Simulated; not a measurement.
**CH$_{8}$AsNO$_{2}$Si: density, localisation and related maps**

Input file:

```
crystal:
  periodic: [false, false, false]
  atoms:
    - { symbol: C, position_ang: [-0.4777, -1.7521, -1.2283] }
    - { symbol: O, position_ang: [-0.8859, -1.0899, -0.031] }
    - { symbol: Si, position_ang: [0.4841, -0.3052, 0.6182] }
    - { symbol: O, position_ang: [0.3919, -0.12, 2.3242] }
    - { symbol: "N", position_ang: [0.7331, 1.3023, -0.1301] }
    - { symbol: As, position_ang: [-0.9017, 2.278, 0.1092] }
    - { symbol: H, position_ang: [-0.1445, -0.9639, -1.9872] }
    - { symbol: H, position_ang: [-1.3905, -2.1768, -1.6691] }
    - { symbol: H, position_ang: [0.237, -2.4885, -1.0377] }
    - { symbol: H, position_ang: [1.7255, -1.1117, 0.4066] }
    - { symbol: H, position_ang: [0.2304, -1.0573, 2.6885] }
    - { symbol: H, position_ang: [0.8763, 1.1679, -1.1212] }
    - { symbol: H, position_ang: [-0.335, 3.5964, -0.5021] }
    - { symbol: H, position_ang: [-0.5561, 2.6917, 1.5887] }
basis:
  gaussian: { orbitals: def2-SVP }
hamiltonian:
  xc: pbe
  dispersion: d4
relax:
  f_tol: 0.015
  max_steps: 40
output:
  orbitals: {}
```

Launched as:

```sh
dft run input.yaml --threads 2 --pin off --max-ram 3072MiB --backend cpu --events-out ev --progress --plain --runs-dir out
```

The fields are those of the run's last geometry, not of the input's.

These are results of RKS PBE-D4/def2-SVP, not measurements.

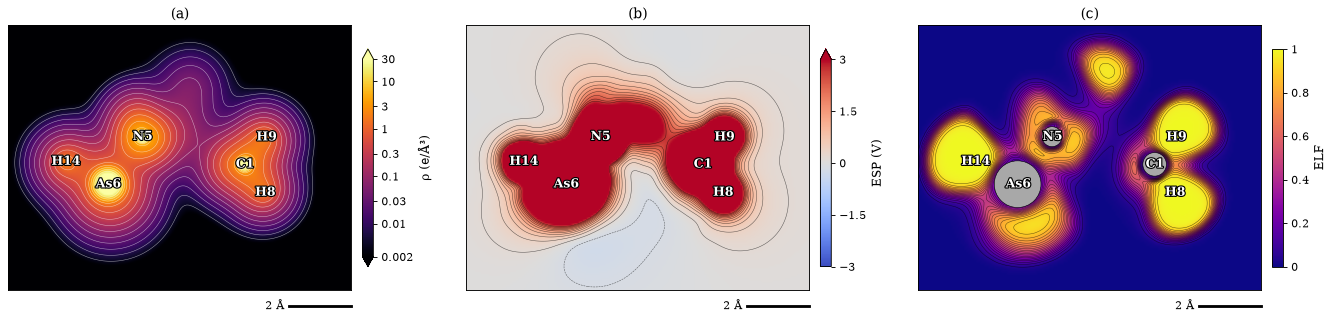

Figure 1. (a) total electron density; (b) molecular electrostatic potential; (c) electron localisation function on the plane of atoms N5, As6 and H14. Grey discs cover the atomic cores in the ELF map.

Question: What does the map show?

Answer: Atoms in the plane: C, N, As and H.
As–N (1.88 Å): the density is about 0.94 e/Å³ at the midpoint; the ELF peaks at about 0.85 between the atoms: a polar covalent bond.
C–H (1.11 Å): ρ is about 1.9 e/Å³ halfway; the ELF climbs to about 1 towards the hydrogen, as it does in any bond to H; a covalent bond by its length.
The ELF also peaks beside As6, away from the bonds: lone-pair regions.
The potential has no marked negative region in this plane.

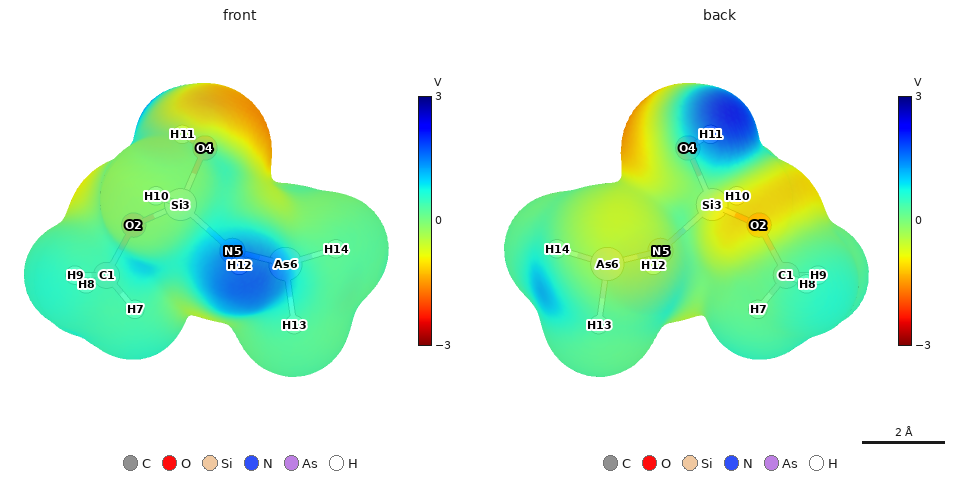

Figure 2. The molecular electrostatic potential painted on the density surface at 0.002 e/bohr³, seen from the front and from behind; the colour scale runs from red (negative) to blue (positive).

Question: Where is the surface potential most negative and most positive?

Answer: The most negative region (about −1.5 V, or −35 kcal/mol for a unit charge) lies over O4, the most positive (about +2.1 V, or +48 kcal/mol for a unit charge) over H11. O4 is a likely acceptor of a hydrogen bond.

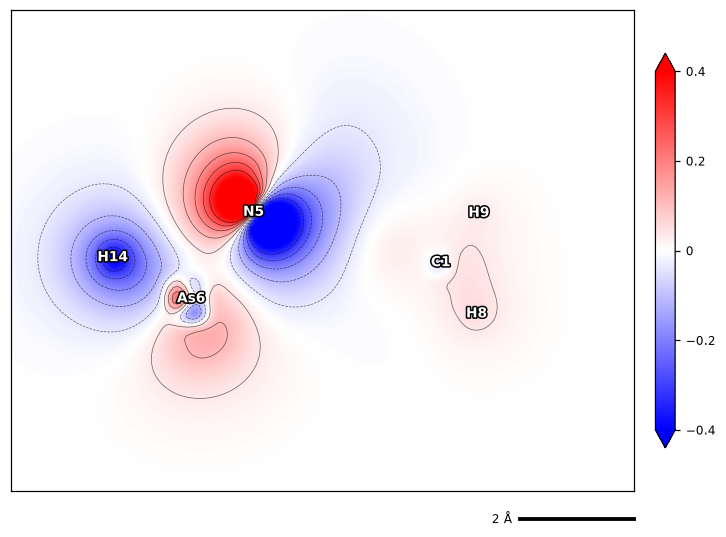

Figure 3. The HOMO on the plane of atoms N5, As6 and H14 (values in Å⁻³ᐟ²; the overall sign is arbitrary).

Question: Where does this orbital lie, and at what energy?

Answer: By Hirshfeld shares it lies mainly on N5 (about 55 %), As6 (about 10 %), O2 (about 10 %) and H14 (about 5 %). Its energy is −5.92 eV.

Timing: the PBE-D4/def2-SVP relaxation behind this (14 atoms in its input) needed 90 s of wall time on 2 threads of Arm Neoverse V2, with a peak memory of 0.21 GiB. The host was shared with other jobs. The program was a development build.
